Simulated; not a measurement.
# Transmission over the surface Brillouin zone: Cu(111) with the stacking steps - + -

Electrons pass Cu(111) with the stacking steps - + - along the stacking direction (PBE). Each point is one wave vector in the plane, which is kept on the way through; one spin is counted, at the Fermi level. The mesh has 20 × 20 points. The atoms stand where they were built, without relaxation.

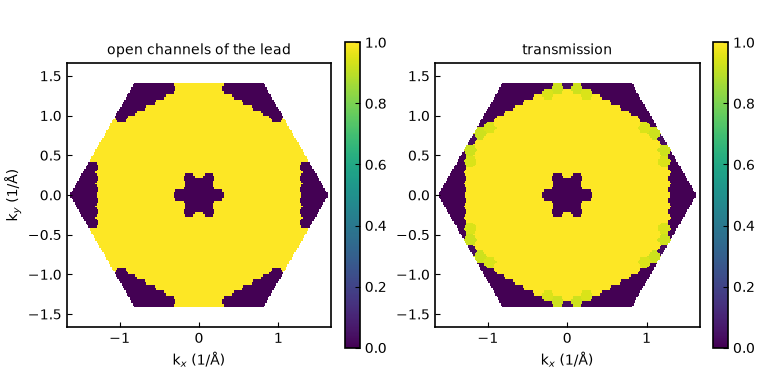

Averaged over the zone the lead offers 0.80 channels a cell and 0.78 passes, 97 %. Over 20 % of the zone the lead has no channel at this energy, so nothing can pass there.

Values given without a source come from calculations.

Measured cost: 45 s on 4 threads of Arm Neoverse V2, shared host (SCF and transmission, PBE, Cu, 16 atoms, k-mesh 10×10×1, cutoff 420 eV).
